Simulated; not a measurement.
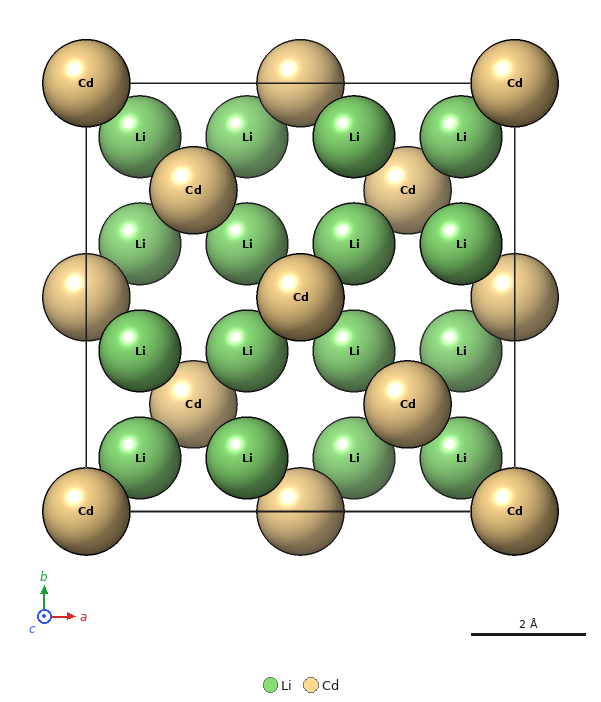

The input geometry (spheres-only view of the cell 4 times as large as that of the calculation, set on its symmetry axes, along the c axis).

# Li$_{2}$Cd: single-point calculation

The run: single-point calculation of Li$_{2}$Cd (Fd-3m, 6 atoms in the cell). Method and program: DFT, PBE, plane waves, PAW, no spin polarisation.

The structure was made by a generator, so it may or may not be a known phase.

Input file:
```yaml
crystal:
  lattice:
    - [0.0, 3.7782924321, 3.7782924321]
    - [3.7782924321, 0.0, 3.7782924321]
    - [3.7782924321, 3.7782924321, 0.0]
  atoms:
    - { symbol: Li, position: [0.625, 0.625, 0.625] }
    - { symbol: Li, position: [0.125, 0.625, 0.625] }
    - { symbol: Li, position: [0.625, 0.625, 0.125] }
    - { symbol: Li, position: [0.625, 0.125, 0.625] }
    - { symbol: Cd, position: [0.0, 0.0, 0.0] }
    - { symbol: Cd, position: [0.25, 0.25, 0.25] }
basis:
  ecutwfc: 420
kpoints:
  mp_grid: { grid: [8, 8, 8] }
hamiltonian:
  xc: pbe
scf:
  occupations: { method: gaussian, width: 0.1 }
  mixing: { algorithm: anderson, beta: 0.5, ndim: 16 }
output:
  forces: true
  eigenvalues: true
  stress: true
```

Machine: 1 thread of Arm Neoverse V2, 24 GiB of memory available, shared host.

Run as:
```bash
dft run input.yaml --threads 1 --pin off --max-ram 2048MiB --backend cpu --events-out ev --progress --plain --runs-dir out
```

Output:
```
Engine: dft, aarch64-unknown-linux-gnu
Pseudopotentials: kind: paw
Pseudopotential: Li, paw, valence charge 3, recommended cutoff 420 eV (normal), Li.paw
Pseudopotential: Cd, paw, valence charge 20, recommended cutoff 420 eV (normal), Cd.paw
Functional definition: PBE
  parameter kappa = 0.804
  parameter beta = 0.06672455060314922
  exchange = pbe_x(kappa = kappa, mu = beta*pi^2/3)
  correlation = pbe_c(beta = beta)
Crystal: 6 atoms, lattice volume = 107.874 Å³
Basis set: ecut = 420 eV, 2085 PW (Γ), exchange–correlation on 72×72×72 points (8 copies of the dense FFT grid, shifted against one another)
Bands: 32, of which v1, the nominal top of the filled ones, is band 26 counted from 1 (25 counted from 0)
Symmetry: 48 space group operations
Space group: Fd-3m (ITA 227), of the structure as read, at distance tolerance 4.8e-5 Å
k-points: 29 of 512
Non-local potential: Li, projectors of the file, l = 0: 3, l = 1: 2, l = 2: 1
Non-local potential: Cd, projectors of the file, l = 0: 3, l = 1: 2, l = 2: 2, l = 3: 1
PAW form: soft (Blöchl's): semilocal exchange-correlation on the pseudo side does not see the compensation charge
PAW one-centre angular grid: Li, 110 points (default); XC on 64 Gauss nodes
PAW one-centre angular grid: Cd, 590 points (default); XC on 64 Gauss nodes
Initial density: superposition of atomic densities (neutral atoms: chi_scale 0, normalization atom), corrected by the library's trained network
Initial wavefunctions: pseudopotential atomic-orbital guess
Functional: x = pbe(κ = 0.804, μ = 0.2195149727645171), c = pbe(β = 0.06672455060314922)
SCF iter   1: F=—  HF=-17328.245915 eV  |F-HF|=—  |Δ(HF+E_count)|=         —  Δρ=1.14e-3  dr2=1.44e-3  ethr=1.77e-3  ⟨swp⟩=6.7  Hψ=3654  notcnv=0
preconditioner: auto → Kerker (q_TF=auto, 2.416 Å⁻¹)  [metal: Δε(μ)=0.001 eV  Ē_g=9.733 eV  σ=0.100 eV  W_gap=0.00  n_scr=26 (ndim 16)  ℏωp=18.9 eV  f_vac=0.000  D(μ)=2.28/eV (n_scr^D=14)]
SCF iter   2: F=—  HF=-17328.246136 eV  |F-HF|=—  |Δ(HF+E_count)|=   2.21e-4  Δρ=4.52e-4  dr2=3.57e-4  ethr=2.77e-6  ⟨swp⟩=2.0  Hψ=1489  notcnv=0  κ⁻¹=1.0e0(r=1)
SCF iter   3: F=—  HF=-17328.246106 eV  |F-HF|=—  |Δ(HF+E_count)|=   3.09e-5  Δρ=2.00e-4  dr2=9.07e-5  ethr=6.87e-7  ⟨swp⟩=1.0  Hψ=897  notcnv=0  κ⁻¹=1.5e-2(r=2)
SCF iter   4: F=—  HF=-17328.246105 eV  |F-HF|=—  |Δ(HF+E_count)|=   4.15e-7  Δρ=5.74e-5  dr2=3.59e-6  ethr=1.75e-7  ⟨swp⟩=2.0  Hψ=1008  notcnv=0  κ⁻¹=2.9e-5(r=3)
SCF iter   5: F=—  HF=-17328.246105 eV  |F-HF|=—  |Δ(HF+E_count)|=   1.12e-7  Δρ=3.53e-5  dr2=9.88e-7  ethr=6.90e-9  ⟨swp⟩=2.0  Hψ=1416  notcnv=0  κ⁻¹=1.1e-6(r=4)
SCF iter   6: F=-17328.246105 eV  HF=-17328.246105 eV  |F-HF|=2.04e-8  |Δ(HF+E_count)|=   1.49e-7  Δρ=6.42e-6  dr2=3.59e-8  ethr=1.92e-10  ⟨swp⟩=4.9  Hψ=4384  notcnv=0
SCF 1 converged in 6 iterations: F = -17328.246105 eV  dr2 = 3.59e-8
  greatest PAW one-centre occupation: 1.000 electrons in one spin orbital (limit 2), on the Cd atom at site 5 (counted from 0), in its partial waves of l = 0
SCF converged after 6 iterations
Stability not checked: this state was not tested for a lower state beside it, because the mixer in use, unlike msr1, does not test its closes by its own steps (another_mixer; see scf.mixing.algorithm and scf.lower_state_search)
Free energy (F): -17328.246105 eV
Harris-Foulkes:  -17328.246105 eV  (|F-HF|=2.04e-8)
Internal energy: -17328.234627 eV  (E = F + TS)
E sigma→0 (E₀):  -17328.240366 eV
Entropy (-TS):   -0.011479 eV (-1.913 meV/atom)
Fermi energy:    6.863919 eV
--- Per-component energies (eV) ---
  E_band       = -1377.015142
  E_kinetic    = 1095.958101
  E_local      = -8471.462631  (includes V_loc(G=0)·N_el)
  E_nonlocal   = -69.409615
  E_hartree    = 3845.837478
  E_xc         = -395.940132
  E_vxc        = -498.002712  (∫ρ·V_xc dr)
  E_paw        = -8247.308246  (= ΣΔE_a)
  E_vpaw       = -1125.767741  (= ΣTr[D̂ρ^β])
  E_aug_tail   = 0.000094  (compensation charges beyond the density's cutoff)
  E_ewald      = -5085.909675
  E_smearing   = -0.011479  (= −TS)
  E_closure    = 0.000000  (closes the sum)
  Σ components = -17328.246105   (vs F -17328.246105, Δ=0.00e0)
--- Forces (eV/Å), atoms counted from 1 ---
  atom   1  Li     0.00000000    -0.00000000    -0.00000000
  atom   2  Li     0.00000000    -0.00000000    -0.00000000
  atom   3  Li     0.00000000     0.00000000     0.00000000
  atom   4  Li     0.00000000    -0.00000000     0.00000000
  atom   5  Cd     0.00000000    -0.00000000    -0.00000000
  atom   6  Cd     0.00000000    -0.00000000     0.00000000
  max |Σ_I F_I| component: 2.89e-18 eV/Å
--- Stress (GPa, compression-positive) ---
        0.002733       0.000000       0.000000
        0.000000       0.002733       0.000000
       -0.000000      -0.000000       0.002733
  P = ⅓ Tr σ = 0.0027 GPa (0.027 kbar)
--- Band table (eV; the first three rows and the last of 29) ---
  k-point 0: bands = ["-95.7291", "-95.7282", "-56.7725", "-56.7725", "-56.7725", "-56.7669", "-56.7669", "-56.7669", "-39.6104", "-39.5575", "-39.5575", "-39.5575", "-1.7737", "-1.7737", "-1.7409", "-1.7409", "-1.7409", "-1.4509", "-1.4509", "-1.4509", "-1.3727", "-1.3727", "0.6169", "6.6316", "7.7009", "7.7009", "7.7009", "8.9841", "8.9841", "8.9841", "9.7187", "9.7714"]
  k-point 1: bands = ["-95.7290", "-95.7283", "-56.7725", "-56.7725", "-56.7724", "-56.7670", "-56.7668", "-56.7668", "-39.6089", "-39.5590", "-39.5575", "-39.5575", "-1.7827", "-1.7827", "-1.7421", "-1.7249", "-1.7249", "-1.4581", "-1.4581", "-1.4526", "-1.3665", "-1.3665", "0.7234", "6.2974", "7.0385", "7.5444", "7.5444", "8.7661", "8.9967", "8.9967", "10.0714", "10.9154"]
  k-point 2: bands = ["-95.7290", "-95.7283", "-56.7727", "-56.7727", "-56.7722", "-56.7672", "-56.7667", "-56.7667", "-39.6048", "-39.5630", "-39.5575", "-39.5575", "-1.7883", "-1.7883", "-1.7431", "-1.7059", "-1.7059", "-1.4661", "-1.4661", "-1.4591", "-1.3571", "-1.3571", "1.0373", "5.0422", "6.9879", "7.2291", "7.2291", "8.3261", "8.9895", "8.9895", "10.6568", "11.5439"]
  k-point 28: bands = ["-95.7286", "-95.7286", "-56.7732", "-56.7732", "-56.7697", "-56.7697", "-56.7662", "-56.7662", "-39.5839", "-39.5839", "-39.5575", "-39.5575", "-1.8250", "-1.8250", "-1.6608", "-1.6608", "-1.5791", "-1.5791", "-1.5165", "-1.5165", "-1.3087", "-1.3087", "2.9780", "2.9780", "4.8995", "4.8995", "8.2647", "8.2647", "9.7548", "9.7548", "13.3349", "13.3349"]
```

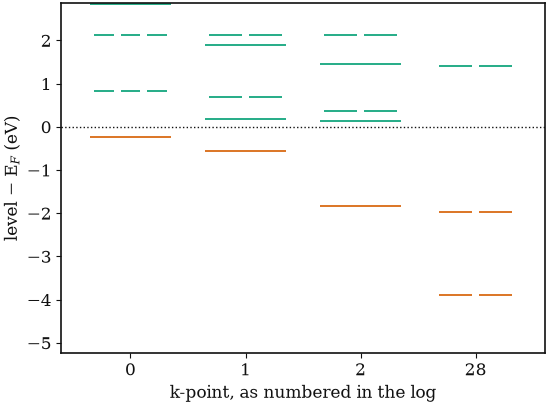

Kohn–Sham levels near the Fermi level (dotted) at the few k-points that the log prints; levels within 0.02 eV of each other stand side by side. The system is metallic on the full mesh.

Results in brief:

| quantity | value |
| --- | --- |
| outcome | converged |
| space group (tolerance 0.01 Å) | Fd-3m (227) |
| electrons treated | 52 |
| free energy | −17328.2461 eV |
| Fermi energy | 6.864 eV |
| gap on the k-point mesh | none (metallic) |
| pressure | 0.00 GPa |
| largest force (length of the vector) | under 0.001 eV/Å |
| wall time | 4 s |
| peak memory | 0.37 GiB |

Remarks:

Settings chosen away from the usual ones: scf.mixing.algorithm set to anderson; scf.mixing.beta set to 0.5; scf.mixing.ndim set to 16.
